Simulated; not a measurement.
**C₅H₁₀O₂ (charge +1): single-point calculation**

C₅H₁₀O₂ (tetrahydrofurfuryl alcohol), charge +1, multiplicity 2, computed with B3LYP/6-31G*, UKS.

The geometry is that of the parent species in another charge or spin state. The geometry comes from this level: PBE0-D4/def2-TZVP.

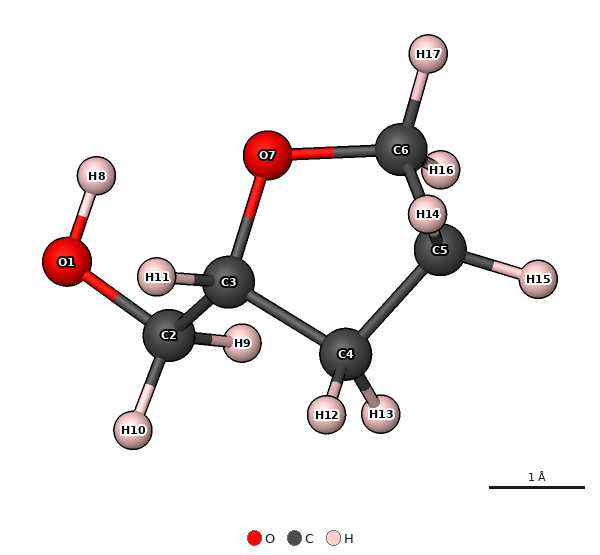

*The structure (ball-and-stick view, seen at a tilt; atoms are numbered from 1 in the order of the input).*

### The input
```yaml
crystal:
  periodic: [false, false, false]
  atoms:
    - {symbol: O, position_ang: [0.704900, -2.363000, -1.453010]}
    - {symbol: C, position_ang: [0.453880, -0.982620, -1.511010]}
    - {symbol: C, position_ang: [0.717000, -0.308280, -0.182680]}
    - {symbol: C, position_ang: [0.365580, 1.180760, -0.169650]}
    - {symbol: C, position_ang: [-0.410440, 1.348580, 1.133320]}
    - {symbol: C, position_ang: [-1.072710, -0.009070, 1.264510]}
    - {symbol: O, position_ang: [-0.096710, -0.932210, 0.817090]}
    - {symbol: H, position_ang: [0.250880, -2.685590, -0.666750]}
    - {symbol: H, position_ang: [-0.586240, -0.778760, -1.811590]}
    - {symbol: H, position_ang: [1.110450, -0.564170, -2.279630]}
    - {symbol: H, position_ang: [1.758900, -0.487150, 0.105240]}
    - {symbol: H, position_ang: [1.250700, 1.814510, -0.227030]}
    - {symbol: H, position_ang: [-0.273100, 1.423140, -1.025300]}
    - {symbol: H, position_ang: [0.272610, 1.511320, 1.970850]}
    - {symbol: H, position_ang: [-1.124340, 2.173280, 1.106940]}
    - {symbol: H, position_ang: [-1.977110, -0.064640, 0.641220]}
    - {symbol: H, position_ang: [-1.344280, -0.276100, 2.287480]}
basis:
  gaussian:
    orbitals: 6-31G_st_-spherical.json
total_charge: 1
magnetization:
  spin_polarized: true
  initial_magnetization: 1
hamiltonian:
  xc: {name: B3LYP}
accuracy: high
output:
  orbitals: {seedname: orbitals}
```

Hardware: 1 thread of Arm Neoverse V1, 24 GiB of memory available, shared host.

Run as:
```bash
dft run molecule.yaml --threads 1 --pin off --max-ram 3480MiB --events-out events.jsonl --progress --plain --runs-dir runs
```

### The program's output
```
Functional definition: B3LYP
  name "B3LYP"
  parameter a0 = 0.2
  parameter ax = 0.72
  parameter ac = 0.81
  exchange = (1 - a0 - ax)*slater_x + ax*b88_x + a0*exact_x
  correlation = (1 - ac)*vwn_rpa_c + ac*lyp_c
3036 factors; integrals over basis functions are off by at most 5.6e-9 eV
mean field evaluation 1: about -9420.1665 eV, gradient 5.2e1 eV
mean field evaluation 2: about -9414.2407 eV, gradient 6.5e1 eV
mean field evaluation 4: about -9431.8217 eV, gradient 8.9e0 eV
mean field evaluation 8: about -9432.5430 eV, gradient 1.2e0 eV
mean field evaluation 16: about -9432.5506 eV, gradient 1.5e-3 eV
mean field evaluation 32: about -9432.5506 eV, gradient 4.0e-8 eV
mean field -9432.55056465 eV, -346.6398396383 hartree, gradient 4.0e-8 eV, S^2 0.753712; 0 other end points of the search recorded, 0 dependent functions left out
reference -9432.55060171 eV, -346.6398410006 hartree; 28, 27 occupied and 90, 91 virtual orbitals, 3036 factors
Total energy: -9432.55060171 eV, -346.6398410006 hartree
```

### Results in brief

- outcome: converged
- total energy: −346.639841 hartree
- basis functions: 118
- ⟨S²⟩: 0.754
- SCF solution under orbital rotations: stable
- HOMO (either spin): −13.07 eV
- LUMO (either spin): −11.32 eV
- wall time: 44 s
- peak memory: 0.76 GiB
